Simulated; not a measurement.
# Layer-resolved density of states of 1T-NiSSe under 1T-VSTe

The density of states of 1T-NiSSe under 1T-VSTe, projected onto the atoms of each layer (LDA+U, 18 × 18 k-points in the plane). Symbols along the top name the layers, the dashed line is the Fermi level. The brightest or darkest 1 % of values share one colour.

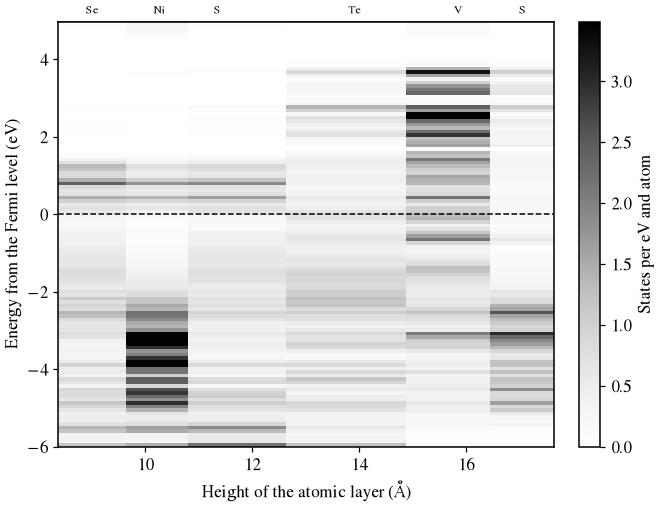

Within 1 eV of the Fermi level the V layer at 15.9 Å has the most states, 1.10 per eV and atom, and the S layer at 17.1 Å the fewest, 0.22. Spin–orbit coupling is left out. Both sheets share one cell in the plane, so at least one of them is strained.

Unless a measurement is named, the values are calculated.

The run (SCF, bands and DOS, LDA+U, spin-polarised, VNiTeSeS2, 6 atoms, k-mesh 18×18×1, cutoff 420 eV) took 57 s on 4 threads of Intel Xeon 6975P-C (Granite Rapids), shared host.
